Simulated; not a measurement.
# Band gap of Sb (honeycomb multilayer) from density functionals to GW

Aim: the gap of Sb (honeycomb multilayer) at several levels of theory on one structure, with the time that each takes.

Main program and level: unnamed code; density functionals, hybrids and G0W0, plane waves, PAW.

In doubt: masses and optical values from hybrid runs of this build are listed as unsure (step 6), which bears on the screening that GW takes from such a start.

## Step 1: The structure

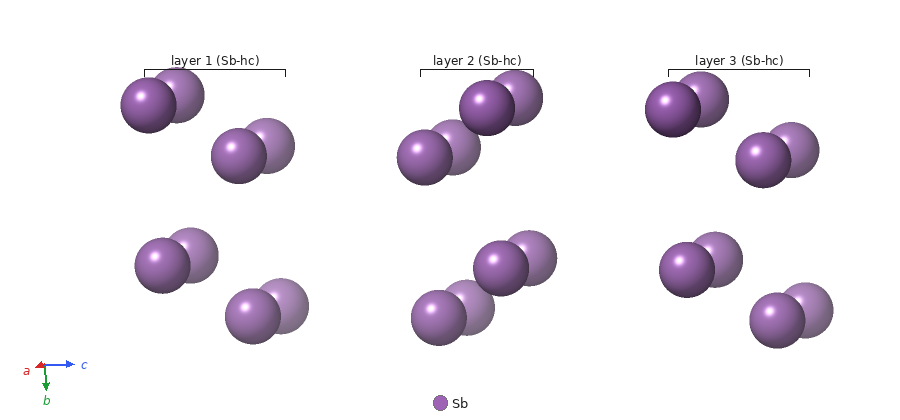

Start, viewed from the side, with the c axis across the page; antimony purple. 2×2×1 cells are drawn.

The cell holds 6 atoms: 6 Sb. Cell: a = 4.079 Å, b = 4.079 Å, c = 49.100 Å, α = 90.0°, β = 90.0°, γ = 120.0°. Regions: layer 1 (Sb-hc), 2 atoms (2 Sb); layer 2 (Sb-hc), 2 atoms (2 Sb); layer 3 (Sb-hc), 2 atoms (2 Sb). Vacuum lies along c.

The structure was relaxed with PBE-D3(BJ). The runs that relaxed it are not among those shown. Spin-orbit coupling is left out unless a step names it. The Coulomb interaction is cut off across the vacuum.

## Step 2: PBE on the 6×6×1 mesh

Levels along a band path, at the cheap level, show where the edges lie and whether the meshes to come will hold them.

This step: DFT, PBE, plane waves, PAW; PAW set soft_1.

The input, input.yaml:

```yaml
crystal:
  lattice:
    - [4.0788633379, 0.0, 0.0]
    - [-2.0394316689, 3.5323992692, 0.0]
    - [0.0, 0.0, 49.1]
  atoms:
    - { symbol: Sb, position: [0.3333333333, 0.6666666667, 0.4016049254] }
    - { symbol: Sb, position: [0.6666666667, 0.3333333333, 0.3681037913] }
    - { symbol: Sb, position: [0.6666666667, 0.3333333333, 0.5167586587] }
    - { symbol: Sb, position: [0.3333333333, 0.6666666667, 0.4832413413] }
    - { symbol: Sb, position: [0.3333333333, 0.6666666667, 0.6318962087] }
    - { symbol: Sb, position: [0.6666666667, 0.3333333333, 0.5983950746] }
  periodic: [true, true, false]
kpoints:
  mp_grid: { grid: [6, 6, 1] }
  band_path:
    path:
      - [0, 0, 0]
      - [0.5, 0, 0]
      - [0.3333333333333, 0.3333333333333, 0]
      - [0, 0, 0]
    npoints: 10
hamiltonian:
  xc: pbe
  pseudopotentials: { kind: paw, paw: { folder: soft_1 } }
scf:
  occupations: { method: fermi_dirac, width: 0.02 }
  n_extra_bands: 6
output:
  eigenvalues: true
  write_density: true
  write_potential: true
  elf: true
  volumetric_format: npy
```

The run is started by

```bash
dft run input.yaml --threads 4 --pin off --max-ram 17510MiB --backend cpu --events-out ev --progress --plain --runs-dir out
```

Numbers of over 12 decimals in the logs are rounded to 6 here.

Log:

```text
scf.n_extra_bands = 6 over 45 filled bands (N_el = 90.0): the run solves 51 bands
Engine: dft, aarch64-unknown-linux-gnu
Pseudopotentials: kind: paw
Pseudopotential: Sb, paw, valence charge 15, recommended cutoff 420 eV (normal), soft_1/Sb.paw
Functional definition: PBE
  parameter kappa = 0.804
  parameter beta = 0.066725
  exchange = pbe_x(kappa = kappa, mu = beta*pi^2/3)
  correlation = pbe_c(beta = beta)
Crystal: 6 atoms, lattice volume = 707.441 Å³
Basis set: ecut = 420 eV, 13773 PW (Γ)
Bands: 51, of which v1, the nominal top of the filled ones, is band 45 counted from 1 (44 counted from 0)
Symmetry: 12 space group operations
Space group: P-3m1 (ITA 164), of the structure as read, at distance tolerance 8.9e-5 Å
k-points: 7 of 36
Non-local potential: Sb, projectors of the file, l = 0: 2, l = 1: 2, l = 2: 2, l = 3: 1
PAW form: soft (Blöchl's): semilocal exchange-correlation on the pseudo side does not see the compensation charge
PAW one-centre angular grid: Sb, 590 points (default); XC on 64 Gauss nodes
Initial density: superposition of atomic densities (neutral atoms: chi_scale 0, normalization atom)
Initial wavefunctions: pseudopotential atomic-orbital guess
Functional: x = pbe(κ = 0.804, μ = 0.219515), c = pbe(β = 0.066725)
iter 1 solved again at ethr=8.07e-4 eV; its pass at ethr=3.10e-3 eV (dr2=7.26e-1 eV) is discarded
SCF iter   1: F=—  HF=-38906.941196 eV  |F-HF|=—  |Δ(HF+E_count)|=         —  Δρ=9.85e-3  dr2=7.26e-1  ethr=8.07e-4  ⟨swp⟩=2.0  Hψ=2300  notcnv=0
preconditioner: auto → Resta (q_TF=auto, 1.935 Å⁻¹)  ε∞=2.2  [insulator: Δε(μ)=0.693 eV  Ē_g=6.948 eV  σ=0.020 eV  W_gap=1.00  n_scr=96 (ndim 8)  ℏωp=7.6 eV  f_vac=0.650  D(μ)=0.00/eV (n_scr^D=0)  ε∞_Penn≈2.2  vacuum switching on, ρ_ref=3.5e-3 e/Å³]
SCF iter   2: F=—  HF=-38906.869529 eV  |F-HF|=—  |Δ(HF+E_count)|=   7.17e-2  Δρ=5.43e-3  dr2=2.16e-1  ethr=8.07e-4  ⟨swp⟩=2.4  Hψ=469  notcnv=0
SCF iter   3: F=—  HF=-38906.852306 eV  |F-HF|=—  |Δ(HF+E_count)|=   1.72e-2  Δρ=6.01e-4  dr2=9.47e-3  ethr=2.39e-4  ⟨swp⟩=3.7  Hψ=672  notcnv=0
SCF iter   4: F=—  HF=-38906.854283 eV  |F-HF|=—  |Δ(HF+E_count)|=   1.98e-3  Δρ=4.93e-4  dr2=1.77e-2  ethr=1.05e-5  ⟨swp⟩=4.7  Hψ=696  notcnv=0
SCF iter   5: F=—  HF=-38906.853178 eV  |F-HF|=—  |Δ(HF+E_count)|=   1.10e-3  Δρ=8.31e-5  dr2=1.31e-4  ethr=1.05e-5  ⟨swp⟩=2.9  Hψ=507  notcnv=0  defer=2
SCF iter   6: F=—  HF=-38906.853217 eV  |F-HF|=—  |Δ(HF+E_count)|=   3.85e-5  Δρ=2.75e-5  dr2=7.06e-6  ethr=1.46e-7  ⟨swp⟩=3.7  Hψ=794  notcnv=0  defer=2
SCF iter   7: F=—  HF=-38906.853250 eV  |F-HF|=—  |Δ(HF+E_count)|=   3.32e-5  Δρ=9.66e-6  dr2=7.49e-7  ethr=7.84e-9  ⟨swp⟩=3.3  Hψ=767  notcnv=0  defer=2
SCF iter   8: F=-38906.853251 eV  HF=-38906.853251 eV  |F-HF|=1.00e-7  |Δ(HF+E_count)|=   6.84e-7  Δρ=1.90e-6  dr2=3.36e-8  ethr=1.11e-10  ⟨swp⟩=9.3  Hψ=1464  notcnv=0
SCF 1 converged in 8 iterations: F = -38906.853251 eV  dr2 = 3.36e-8
[...]
NSCF: frozen V_eff on 31 k-points
WARN: The output density's exchange-correlation potential varies sharply where the density is thin. Do not read a vacuum level from v_tot or v_xc, or from such a field of the output density. On a cell that repeats whose density bears no net charge and no dipole along the vacuum's axis use v_es (v_loc + v_h of the components); under efield.dipole_correction with no amplitude use v_es + v_field, which holds any externa [...]
SCF converged after 8 iterations
Free energy (F): -38906.853251 eV
Harris-Foulkes:  -38906.853251 eV  (|F-HF|=1.00e-7)
Internal energy: -38906.853251 eV  (E = F + TS)
E sigma→0 (E₀):  -38906.853251 eV
Fermi energy:    -4.264092 eV
--- Per-component energies (eV) ---
  E_band       = -2274.339036
  E_kinetic    = 973.848979
  E_local      = -359869.243913  (includes V_loc(G=0)·N_el)
  E_nonlocal   = 2338.363011
  E_hartree    = 178482.587502
  E_xc         = -590.428280
  E_vxc        = -540.553661  (∫ρ·V_xc dr)
  E_paw        = -27261.459506  (= ΣΔE_a)
  E_vpaw       = -2141.941424  (= ΣTr[D̂ρ^β])
  E_aug_tail   = 0.000826  (compensation charges beyond the density's cutoff)
  E_ewald      = 167019.478131
  E_smearing   = -0.000000  (= −TS)
  E_closure    = -0.000000  (closes the sum)
  Σ components = -38906.853251   (vs F -38906.853251, Δ=0.00e0)
--- Band table (eV; the first three rows and the last of 7) ---
  k-point 0: bands = [... 41 lower, -4.7491, -4.7168, -4.7168, -4.6615, -3.2774, -2.9194, -2.7075, -2.0568, ... 2 higher]
  k-point 1: bands = [... 41 lower, -5.3613, -5.3156, -5.2836, -4.6066, -3.1626, -2.9635, -2.7618, -1.6165, ... 2 higher]
  k-point 2: bands = [... 41 lower, -6.0636, -6.0317, -5.7063, -5.2710, -3.9219, -3.5077, -3.0646, -2.1113, ... 2 higher]
  k-point 6: bands = [... 41 lower, -6.6717, -6.6717, -6.3073, -6.3073, -3.7379, -3.4083, -3.0744, -1.8532, ... 2 higher]
```

The job ended after 11 s (4 threads of Arm Neoverse V1, shared host; peak memory 1.3 GiB; 42 s of CPU time).

The column dr2 measures how far the density is from self-consistency, as an energy; F and HF (Harris–Foulkes) agree once it is small.

This step gave:

| Property | Result |
| --- | --- |
| filled bands | 45 |
| gap | 0.6611 eV |
| valence top at | k = (0.067, 0.067, 0.000) |
| conduction bottom at | k = (0.000, 0.333, 0.000) |
| least direct gap | 1.100 eV |
| cell height | 49.10 Å |
| thickness between outer atoms | 12.95 Å |
| ionisation potential (top face) | 4.583 eV |
| electron affinity (top face) | 3.922 eV |

The gap is indirect, with the least direct gap 0.44 eV higher.

## Step 3: PBE+SOC on the 6×6×1 mesh

Spin-orbit coupling can split or shift the edges; a non-collinear run measures by how much.

This step: DFT, PBE with spin-orbit coupling, plane waves, PAW; PAW set soft_1.

input.yaml, the sections that differ from step 2:

```yaml
kpoints:
  mp_grid: { grid: [6, 6, 1] }
  band_path:
    path:
      - [0.0, 0.0, 0.0]
      - [0.5, 0.0, 0.0]
      - [0.3333333333, 0.3333333333, 0.0]
      - [0.0666666667, 0.0666666667, 0.0]
      - [0.0, 0.3333333333, 0.0]
      - [0.25, 0.0, 0.0]
    npoints: 1
hamiltonian:
  xc: pbe
  pseudopotentials: { kind: paw_fr, paw: { folder: soft_1 } }
scf:
  occupations: { method: fermi_dirac, width: 0.02 }
  n_extra_bands: 12
magnetization:
  noncollinear: true
  spin_orbit: true
# crystal, output: as in step 2
```

Log:

```text
[...]
non-collinear run that drives no moment, with spin-orbit: no starting moment large enough to seed its density (crystal.atoms[].spin), no starting occupations that ask for one, no magnetisation constraint and no magnetic field, so the semilocal B_xc is pinned to zero
Crystal: 6 atoms, lattice volume = 707.441 Å³
Basis set: ecut = 420 eV, 13773 PW (Γ)
Bands: 102, of which v1, the nominal top of the filled ones, is band 90 counted from 1 (89 counted from 0)
Symmetry: 12 space group operations + 12 with time reversal
[...]
k-points: 7 of 36
Projection manifold: j_resolved (fully-relativistic pseudo-atomic orbitals)
[...]
SCF iter   1: F=—  HF=-38921.412202 eV  |F-HF|=—  |Δ(HF+E_count)|=         —  Δρ=9.76e-3  dr2=7.23e-1  dr2_m=0.00e0 (ungated)  ethr=7.96e-4  |M|=0.00e0 ∫|m|=0.00e0 μB  |m|>n=0.0e0 m-floor=0.0e0 τ_xc=0.0e0  β_m=0.30  ⟨swp⟩=2.0  Hψ=2541  notcnv=0
[...]
site 2: m = (+0.0000, +0.0000, +0.0000) μB, |m| = 0.0000 μB  (R = 1.19 Å)
  site 3: m = (+0.0000, +0.0000, +0.0000) μB, |m| = 0.0000 μB  (R = 1.19 Å)
  site 4: m = (+0.0000, +0.0000, +0.0000) μB, |m| = 0.0000 μB  (R = 1.18 Å)
  site 5: m = (+0.0000, +0.0000, +0.0000) μB, |m| = 0.0000 μB  (R = 1.18 Å)
Free energy (F): -38921.324537 eV
[...]
Internal energy: -38921.324537 eV  (E = F + TS)
E sigma→0 (E₀):  -38921.324537 eV
Entropy (-TS):   -0.000000 eV (-0.000 meV/atom)
Fermi energy:    -4.193441 eV
[...]
--- Band table (eV; the first three rows and the last of 7) ---
  k-point 0: bands = [... 86 lower, -4.4706, -4.4706, -4.4416, -4.4416, -3.3221, -3.3221, -2.9934, -2.9934, ... 8 higher]
  k-point 1: bands = [... 86 lower, -5.1291, -5.1291, -4.5510, -4.5510, -3.1920, -3.1920, -2.9956, -2.9956, ... 8 higher]
  k-point 2: bands = [... 86 lower, -5.6212, -5.6212, -5.2316, -5.2316, -3.9170, -3.9170, -3.5071, -3.5071, ... 8 higher]
  k-point 6: bands = [... 86 lower, -6.4144, -6.4144, -6.2165, -6.2165, -3.7343, -3.7343, -3.4075, -3.4075, ... 8 higher]
[key lines of the parts left out:]
SCF converged after 9 iterations
Magnetization: |M| = 0.0000 μB,  M = (+0.0000, +0.0000, +0.0000) μB
```

The job ended after 72 s (4 threads; peak memory 3.7 GiB).

Numbers from this step:

- gap: 0.5246 eV
- valence top at: Γ
- conduction bottom at: k = (0.000, 0.333, 0.000)
- least direct gap: 1.062 eV
- cell height: 49.10 Å
- thickness between outer atoms: 12.95 Å
- ionisation potential (top face): 4.441 eV
- electron affinity (top face): 3.917 eV

The gap stands −0.14 eV against PBE.

## Step 4: HSE06 on the 3×3×1 mesh

The screened hybrid is the usual rung above semilocal functionals: a quarter of exact exchange, cut off beyond a few ångström.

This step: DFT, HSE06, plane waves, PAW; PAW set soft_1.

input.yaml: that of step 3 with these lines changed.

```diff
@@ -14,3 +14,3 @@
 kpoints:
-  mp_grid: { grid: [6, 6, 1] }
+  mp_grid: { grid: [3, 3, 1] }
   band_path:
@@ -25,15 +25,8 @@
 hamiltonian:
-  xc: pbe
-  pseudopotentials: { kind: paw_fr, paw: { folder: soft_1 } }
+  xc: hse06
+  pseudopotentials: { kind: paw, paw: { folder: soft_1 } }
 scf:
-  occupations: { method: fermi_dirac, width: 0.02 }
-  n_extra_bands: 12
-magnetization:
-  noncollinear: true
-  spin_orbit: true
+  occupations: { method: fixed }
+  n_extra_bands: 6
 output:
   eigenvalues: true
-  write_density: true
-  write_potential: true
-  elf: true
-  volumetric_format: npy
```

Log:

```text
[...]
davidson cushion auto → on  (no smearing: the cushion is to keep the highest requested band from converging to the state above it; pin scf.eigensolver.cushion to override)
Crystal: 6 atoms, lattice volume = 707.441 Å³
Basis set: ecut = 420 eV, 13773 PW (Γ)
Bands: 51, of which v1, the nominal top of the filled ones, is band 45 counted from 1 (44 counted from 0)
[... 1 set-up line as in the run before ...]
[...]
k-points: 3 of 9
[...]
Internal energy: -38931.293360 eV  (E = F + TS)
E sigma→0 (E₀):  -38931.293360 eV
Fermi energy:    -4.787439 eV
[...]
--- Band table (eV) ---
  k-point 0: bands = [... 41 lower, -5.0151, -4.9828, -4.9828, -4.7874, -2.8094, -2.4424, -2.2085, -1.6628, ... 2 higher]
  k-point 1: bands = [... 41 lower, -6.4414, -6.4092, -5.9832, -5.4790, -3.6466, -3.1999, -2.7280, -1.7167, ... 2 higher]
  k-point 2: bands = [... 41 lower, -7.0760, -7.0760, -6.6499, -6.6499, -3.4852, -3.1216, -2.7563, -1.4616, ... 2 higher]
  the weakly bound empty levels are not read free of the cell's end (exact_exchange)
[key lines of the parts left out:]
Free energy (F): -38931.293360 eV
```

Elapsed: 2.8 min, on 4 threads; peak memory 6 GiB.

Numbers from this step:

```yaml
gap: 1.082 eV
valence_top_at: k = (0.067, 0.067, 0.000)
conduction_bottom_at: k = (0.000, 0.333, 0.000)
least_direct_gap: 1.572 eV
ionisation_potential_top_face: 4.729 eV
electron_affinity_top_face: 3.646 eV
```

The gap stands +0.42 eV against PBE.

## Step 5: G0W0@PBE, 3×3×1 mesh, 841 empty bands, screening to 65 eV, PAW set soft_1 files

G0W0 replaces the xc potential by the self-energy, built once from these orbitals. Only a window of levels is corrected, while the sums run over the empty bands that the input names. This step takes PAW set soft_1 files.

This step: G0W0 on PBE, plane waves, PAW; PAW set soft_1.

input.yaml: that of step 4 with these lines changed.

```diff
@@ -15,13 +15,4 @@
   mp_grid: { grid: [3, 3, 1] }
-  band_path:
-    path:
-      - [0.0, 0.0, 0.0]
-      - [0.5, 0.0, 0.0]
-      - [0.3333333333, 0.3333333333, 0.0]
-      - [0.0666666667, 0.0666666667, 0.0]
-      - [0.0, 0.3333333333, 0.0]
-      - [0.25, 0.0, 0.0]
-    npoints: 1
 hamiltonian:
-  xc: hse06
+  xc: pbe
   pseudopotentials: { kind: paw, paw: { folder: soft_1 } }
@@ -29,4 +20,8 @@
   occupations: { method: fixed }
-  n_extra_bands: 6
-output:
-  eigenvalues: true
+  convergence: { dr2_threshold: 1.0e-10 }
+gw:
+  n_empty_bands: 841
+  ecut_chi: 65.0
+  qp_bands: [v2, c2]
+  qp_kpoints: band_edges
+  screening: { model: contour_deformation }
```

Log:

```text
[...]
Crystal: 6 atoms, lattice volume = 707.441 Å³
Basis set: ecut = 420 eV, 13773 PW (Γ)
Bands: 54, of which v1, the nominal top of the filled ones, is band 45 counted from 1 (44 counted from 0)
[... 1 set-up line as in the run before ...]
[...]
k-points: 3 of 9
[...]
1    46     -3.7577    -7.3105    -3.2375   -10.4668  0.7401    -3.8388    -3.8390  root
     1    47     -3.3390    -7.3962    -3.4197   -10.8433  0.7283    -3.3115    -3.3116  root
     2    44     -6.1407   -14.2305     1.5007   -12.5479  0.7029    -6.3238    -6.3227  root
     2    45     -6.1407   -14.2305     1.5007   -12.5479  0.7029    -6.3238    -6.3227  root
     2    46     -3.5721    -6.5318    -3.2517    -9.7124  0.7353    -3.6430    -3.6432  root
     2    47     -3.2358    -6.7512    -3.3578   -10.1026  0.7213    -3.2421    -3.2421  root
[key lines of the parts left out:]
SCF converged after 12 iterations
Free energy (F): -38905.752658 eV
Fermi energy:    -4.511340 eV
```

Elapsed: 3.9 min, on 4 threads; peak memory 6.6 GiB.

Numbers from this step:

* bands summed: 886
* plane waves in the screening matrix: 875
* G0W0 gap on the mesh: 0.6040 eV
* k of the valence top: 0, 0, 0
* k of the conduction bottom: 0, 0.3333, 0
* starting gap on the mesh: 0.7536 eV
* least direct G0W0 gap on the computed points: 1.349 eV

The gap on the mesh goes from 0.75 eV to 0.60 eV, a correction of −0.15 eV. Between the two edge states, bare exchange in place of the xc potential would open the gap by 3.52 eV, and correlation takes back 3.66 eV. The start differs from the 0.66 eV found before because this mesh misses an edge.

## Step 6: G0W0@HSE06, 3×3×1 mesh, 391 empty bands, screening to 39 eV, PAW set soft_1 files

The same correction from a different start measures what one shot leaves open. Bands and cutoff are not those of the step before, so part of the change comes from them.

This step: G0W0 on HSE06, plane waves, PAW; PAW set soft_1.

input.yaml: that of step 5 with these lines changed.

```diff
@@ -16,3 +16,3 @@
 hamiltonian:
-  xc: pbe
+  xc: hse06
   pseudopotentials: { kind: paw, paw: { folder: soft_1 } }
@@ -20,6 +20,5 @@
   occupations: { method: fixed }
-  convergence: { dr2_threshold: 1.0e-10 }
 gw:
-  n_empty_bands: 841
-  ecut_chi: 65.0
+  n_empty_bands: 391
+  ecut_chi: 39
   qp_bands: [v2, c2]
```

Log:

```text
[...]
Crystal: 6 atoms, lattice volume = 707.441 Å³
Basis set: ecut = 420 eV, 13773 PW (Γ)
Bands: 54, of which v1, the nominal top of the filled ones, is band 45 counted from 1 (44 counted from 0)
[... 1 set-up line as in the run before ...]
[...]
k-points: 3 of 9
[...]
SCF iter   7: F=-38905.753678 eV  HF=-38905.753702 eV  |F-HF|=2.46e-5  |Δ(HF+E_count)|=   9.53e-5  Δρ=6.41e-5  dr2=3.05e-5  ethr=3.57e-7  ⟨swp⟩=3.3  Hψ=389  notcnv=0
[...]
1    46     -3.6468    -7.0598    -2.9993   -10.1256  0.7705    -3.5802    -3.5803  root
     1    47     -3.2001    -7.1694    -3.1317   -10.4655  0.7617    -3.0351    -3.0357  root
     2    44     -6.6501   -14.2654     1.6190   -12.9747  0.7418    -6.3217    -6.3218  root
     2    45     -6.6501   -14.2654     1.6190   -12.9747  0.7418    -6.3217    -6.3218  root
     2    46     -3.4853    -6.3149    -3.0147    -9.3841  0.7667    -3.4308    -3.4309  root
     2    47     -3.1217    -6.5357    -3.0850    -9.7382  0.7580    -3.0038    -3.0041  root
[key lines of the parts left out:]
Free energy (F): -38931.293360 eV
Fermi energy:    -4.787606 eV
```

Run time: 9 min. Hardware: 4 threads; peak memory 6.1 GiB; 34 min of CPU time.

Numbers from this step:

| Property | Result |
| --- | --- |
| bands summed | 436 |
| plane waves in the screening matrix | 375 |
| G0W0 gap on the mesh | 0.8085 eV |
| k of the valence top | 0, 0, 0 |
| k of the conduction bottom | 0, 0.3333, 0 |
| starting gap on the mesh | 1.141 eV |
| least direct G0W0 gap on the computed points | 1.541 eV |

Against the run with 3×3×1 mesh, 841 empty bands, screening to 65 eV, PAW set soft_1 files on PBE, the gap moves by +0.20 eV, while the start moved by +0.39 eV.

## Step 7: The ladder

Times are wall times on 4 threads of Arm Neoverse V1, shared host, good to a factor of about two. G0W0 rows are gaps on the mesh, lowered by the amount that the mesh misses the start's edges, a rough step that assumes the same correction there, and left as they are where G0W0 moved an edge. Each GW time includes its own self-consistent start, and the row with a band path holds that path's cost.

```csv
level,mesh,"empty bands, cutoff",gap (eV),least direct gap (eV),time
PBE,6×6×1,-,0.66,1.10,11 s
PBE+SOC,6×6×1,-,0.52,1.06,72 s
HSE06,3×3×1,-,1.08,1.57,2.8 min
G0W0@PBE,3×3×1,"841, 65 eV",0.51,-,3.9 min
G0W0@HSE06,3×3×1,"391, 39 eV",0.75,-,9 min
```

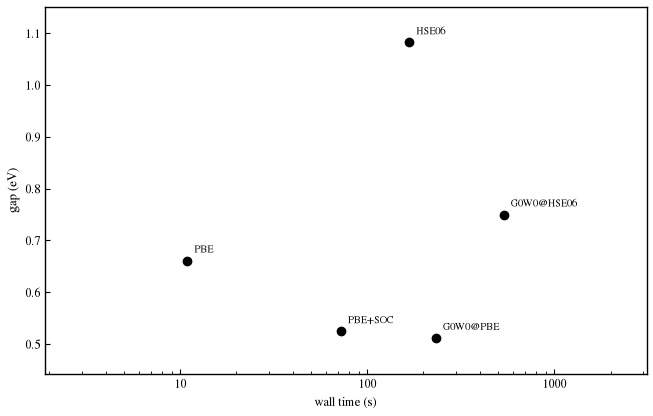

Gap against wall time for each level.

## Step 8: Results

```yaml
pbe: 0.66 eV
pbe_soc: 0.52 eV
hse06: 1.08 eV
g0w0_pbe: 0.51 eV (886 bands)
g0w0_hse06: 0.75 eV (436 bands)
how_g0w0_is_read: gap on the mesh, lowered by the amount that the mesh misses the start's edges, a rough step that assumes the same correction there
known_limits: not at the basis limit; coarse mesh for a sheet; no spin-orbit coupling
```

**Reading.** The lowest rung within 0.25 eV of G0W0@PBE is PBE (0.66 eV). Of the functionals, PBE lies nearest G0W0@PBE (+0.15 eV), at 0.047 times its time. The G0W0 values span 0.24 eV over their starting points, which themselves span 0.42 eV; the highest and lowest are at different counts of bands, so the spread is not like for like. Spin-orbit coupling changes the PBE gap by −0.14 eV; only rows marked SOC hold it. The G0W0 rows differ in bands and cutoff, so their differences hold a basis part of either sign. Bands and cutoff are finite, so the gap is not at the basis limit. The miss can reach some tenths of an eV and take either sign; the mesh is an error of its own. Mesh or cutoff lie under what a gap needs, so these runs test behaviour and cost; their gaps are not to be quoted. The mesh in the plane is coarse for a sheet; gap and any exciton binding can still move on denser ones.

[Paths, hosts, dates, memory and timing lines, banners, echoed tables and standing remarks are left out of the program output.]

[Logs are printed without paths, hosts, clocks, repeated set-up lines and the standing remarks that a program may print on its own settings, such as how far it seeks lower states.]

[Runs of the session that timed out or met a known fault of the program may be left out.]

[Cells called generated may have been cut or substituted from an entry of the Crystallography Open Database or the Materials Project.]

[Hosts, paths, dates, database ids (printed as entryN), source tags and the programs' standing remarks are cut or masked in the printed files.]
